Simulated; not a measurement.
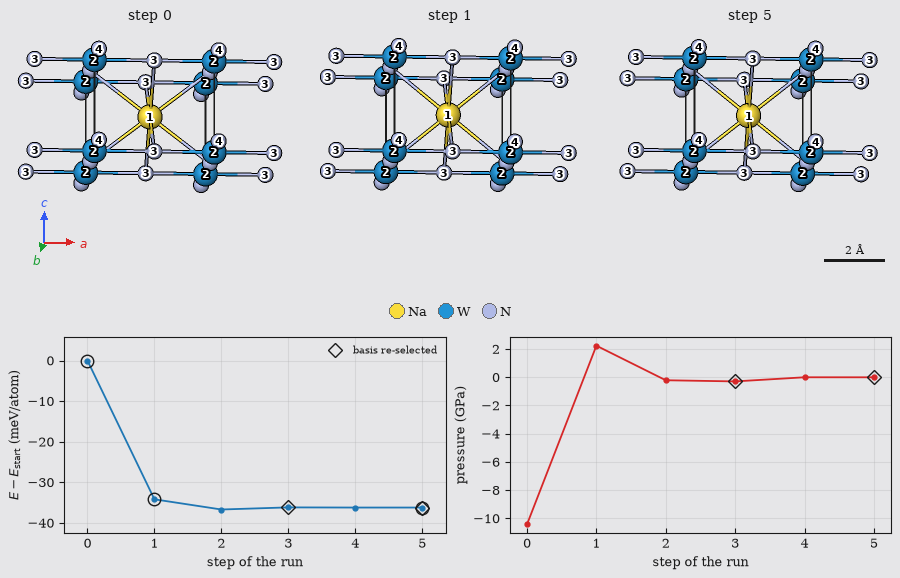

Frames of a relaxation of a crystal of NaWN₂ (a generated structure, set up in P4/mmm) (coarse preliminary run), marked on the history of the run. Style: ball-and-stick. Shown: the cell of the calculation, from a free direction.

These are results of an electronic-structure code, DFT PBE, scalar-relativistic, plane waves, PAW, not measurements.

Input file:
```yaml
crystal:
  lattice:
    - [4.059, 0.0, 0.0]
    - [0.0, 4.059, 0.0]
    - [0.0, 0.0, 3.12642272]
  atoms:
    - { symbol: Na, position: [0.5, 0.5, 0.5] }
    - { symbol: W, position: [0.0, 0.0, 0.0] }
    - { symbol: "N", position: [0.5, 0.0, 0.0] }
    - { symbol: "N", position: [0.0, 0.5, 0.0] }
basis:
  ecutwfc: 420
kpoints:
  mp_grid: { grid: [4, 4, 6] }
hamiltonian:
  xc: pbe
scf:
  occupations: { method: gaussian, width: 0.1 }
  lower_state_search: "off"
output:
  forces: true
  stress: true
  eigenvalues: true
relax:
  adjacent_minimum: "off"
  f_tol: 0.04
  max_steps: 70
  cell: { stress_tol: 0.4 }
```

Run as
```bash
dft run input.yaml --threads 1 --pin off --max-ram 2048MiB --backend cpu --events-out ev --progress --plain --runs-dir out
```

Describe the path.

Answer. No atom moves by more than 0.005 Å relative to the cell. The drawn cell changes as follows: a = b 4.059 → 3.957 Å (−2.5 %), c 3.126 → 3.193 Å (+2.1 %); the volume changes by −2.9 %. Among the contacts that change: Na1–Na1 3.126 → 3.193 Å, W2–W2 3.126 → 3.193 Å, W2–N3 2.030 → 1.979 Å, Na1–W2 3.268 → 3.222 Å. Bond angles that change, for instance: Na1–N3–Na1 75.2° → 77.8°, Na1–N3–Na1 104.8° → 102.2°. The space group stays P4/mmm (No. 123). After 3 accepted moves (5 points after the start) the energy has fallen by 36.2 meV per atom. All forces vanish by symmetry, so only the cell relaxes. Pressure: −10.42 GPa at the start and 0.00 GPa at the end. The SCF was repeated twice at an unchanged geometry on a basis and grid sized afresh for the cell, which shifted the energy by 0.5 meV per atom at most. Energy changes below include the shifts from bases selected anew. From step 0 to 1: volume −2.8 %, energy −34.2 meV per atom. From step 1 to 5: volume −0.1 %, energy −2.0 meV per atom.

Limits of the set-up: the k-point mesh may be coarse for a cell with partly filled bands.

Cost: the PBE cell relaxation behind this (4 atoms in its input) took 5.7 s of wall time on one thread of Intel Xeon 6975P-C (Granite Rapids), with a peak memory of 0.4 GiB. The host was shared, so the time is rough. The program was a development build.
